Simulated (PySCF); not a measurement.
**AlP (triplet): density, localisation and related maps**

```yaml
atoms:
  - { symbol: Al, position_ang: [0.0000, 0.0000, -1.3067] }
  - { symbol: P, position_ang: [0.0000, 0.0000, 1.1383] }
```

All numbers below come from PBE0/6-31G(d,p), non-relativistic, at a bond length of 2.445 Å (PySCF).

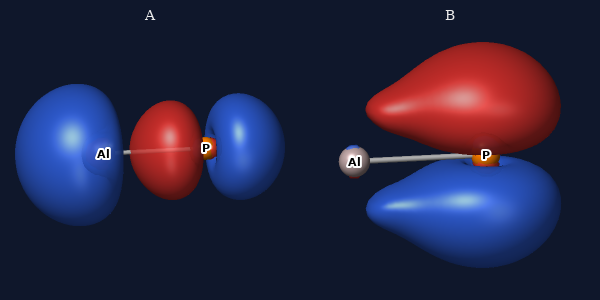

Figure 1. Two frontier α-spin orbitals, each drawn at the value that holds 80 % of its norm (blue and red are the two phases), in no order; of a degenerate pair one member is drawn.

Label each orbital by symmetry, say whether it is occupied, and order them by energy.

Orbital B: π, occupied in this spin, −7.25 eV; mainly on P (90 %).
Orbital A: σ, occupied in this spin, −5.85 eV; shared between the atoms (Al 55 %, P 45 %).

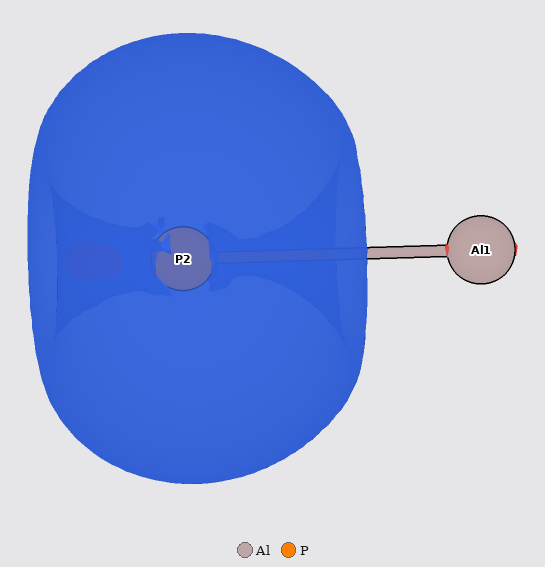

Figure 2. Isosurfaces of the spin density at +0.02 (blue) and −0.02 e/Å³ (red), seen from one side.

Which atoms carry the spin?

The unpaired spin (2 electrons) lies mostly on P2 (about 1.8) and Al1 (about 0.2), in electrons by Hirshfeld's partition.

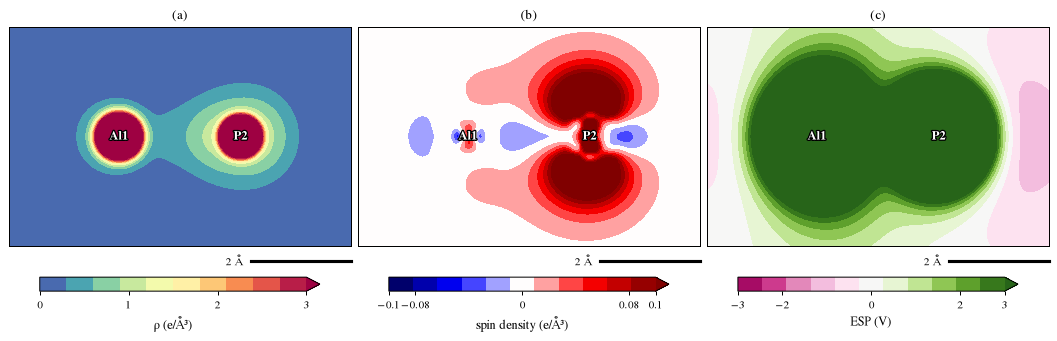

Figure 3. (a) electron density; (b) spin density (α minus β); (c) molecular electrostatic potential on a plane that holds the molecular axis.

Interpret the plot.

- The plane passes through Al and P nuclei.
- Al–P (2.44 Å): the density is about 0.51 e/Å³ at the midpoint.
- Outside the dense part of the molecule the potential is most negative (−1.1 V) near P2.
